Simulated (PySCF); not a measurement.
```
atom    x (Å)    y (Å)    z (Å)
  Si   0.5797   0.7967   0.2974
   C   0.2992   1.1855   2.1131
   C   1.3029   1.4301   2.9643
   H  -0.7239   1.2814   2.4988
   H   2.3507   1.3709   2.6486
   H   1.1260   1.7014   4.0116
   C   2.4136   0.5088   0.0235
   C   3.2422   1.4204  -0.4996
   H   2.8381  -0.4539   0.3421
   H   2.8739   2.3983  -0.8321
   H   4.3166   1.2392  -0.6196
   C   0.0698   2.3155  -0.6902
   C  -0.1331   3.5283  -0.1609
   H  -0.0768   2.2014  -1.7739
   H  -0.0045   3.7115   0.9125
   H  -0.4350   4.3910  -0.7663
   N  -0.2594  -0.6449  -0.2203
   C   0.1998  -1.2786  -1.4557
   C   0.5361  -2.7546  -1.2561
   C  -0.7553  -1.0691  -2.6311
   C  -1.5261  -1.1182   0.3325
   C  -1.3488  -1.7890   1.6932
   C  -2.5998  -0.0325   0.3591
   H   1.1445  -0.7737  -1.7250
   H  -0.3566  -3.3394  -0.9823
   H   0.9471  -3.1948  -2.1780
   H   1.2779  -2.8734  -0.4525
   H  -1.7279  -1.5568  -2.4584
   H  -0.9430   0.0025  -2.7953
   H  -0.3376  -1.4925  -3.5576
   H  -1.8960  -1.8994  -0.3530
   H  -0.9743  -1.0787   2.4451
   H  -0.6195  -2.6088   1.6224
   H  -2.3017  -2.2034   2.0595
   H  -3.5587  -0.4308   0.7258
   H  -2.3173   0.8045   1.0164
   H  -2.7572   0.3816  -0.6473
```

Geometry: PBE0-D3(BJ)/def2-SVP.

These are results of PySCF 2.14.0, PBE0/pcSseg-1, SCF density, gas phase, non-relativistic, not measurements.

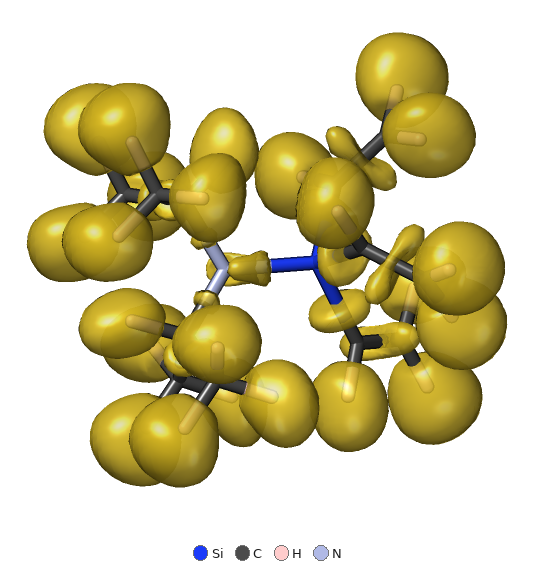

C12H23NSi (Si(vinyl)3(NiPr2)). Isosurface of the electron localisation function at 0.85 (yellow), seen at a tilt. Core shells and regions of very low density are left out.

What do the ELF domains correspond to?

The surface consists of seven regions between bonded C–C atoms (shared pairs), two regions between bonded C–N atoms (shared pairs), three regions between bonded C–Si atoms (shared pairs), one region between bonded N–Si atoms (shared pairs) and 23 regions around hydrogen nuclei.

Values along some short contacts:
C–C (1.34 Å): the ELF peaks at about 0.90 between the atoms (a short, multiple covalent bond). C–N (1.46 Å): the ELF peaks at about 0.90 between the atoms, as expected for localised, covalent bonding.

The PBE0/pcSseg-1 NMR shielding run behind this (37 atoms in its input) took 95 s (wall time) on 2 threads of AMD EPYC 9R45, with a peak memory of 2.8 GiB. The host was shared with other jobs, which can slow a run.
